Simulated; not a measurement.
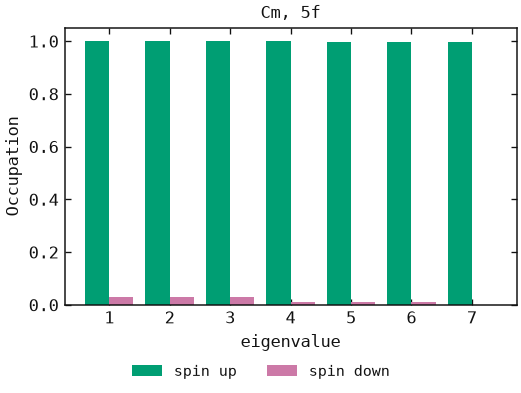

Eigenvalues of the local occupation matrix of the f shell (Löwdin-orthogonalised atomic projectors).

System: CmBi, space group Fm-3m, 2 atoms in the cell, rocksalt type.

```cif
data_structure
_symmetry_space_group_name_H-M 'P 1'
_symmetry_Int_Tables_number 1
_cell_length_a 4.5735
_cell_length_b 4.5735
_cell_length_c 4.5735
_cell_angle_alpha 60.000
_cell_angle_beta 60.000
_cell_angle_gamma 60.000
_cell_volume 67.65
loop_
_atom_site_label
_atom_site_type_symbol
_atom_site_fract_x
_atom_site_fract_y
_atom_site_fract_z
_atom_site_occupancy
Cm1 Cm 0.50000 0.50000 0.50000 1
Bi1 Bi 0.00000 0.00000 0.00000 1
```

DFT PBE+U, scalar-relativistic, plane waves, PAW, Ueff = 2 eV on Cm f, spin-polarised, 6×6×6 k mesh.

How many states of the shell are filled, counting eigenvalues over 0.6?

Counting eigenvalues over 0.6 as filled, Cm has 7 filled f states (f⁷), 7 up and 0 down; the eigenvalues sum to 7.1. The small eigenvalues come from mixing with neighbours' orbitals.

The run may have settled in a state above the lowest, so this need not be the ground state. Spin-orbit coupling is left out, which matters for Cm and Bi.

Time and hardware: a run of the PBE+U single point behind this (2 atoms in its input) took 2 s (wall time) on 4 threads of Arm Neoverse V2, with a peak memory of 0.42 GiB. Command: `dft run input.yaml --threads 4 --pin off --max-ram 8192MiB --backend cpu --events-out ev --progress --plain --runs-dir out`. The host was shared with other jobs. The program was a development build.
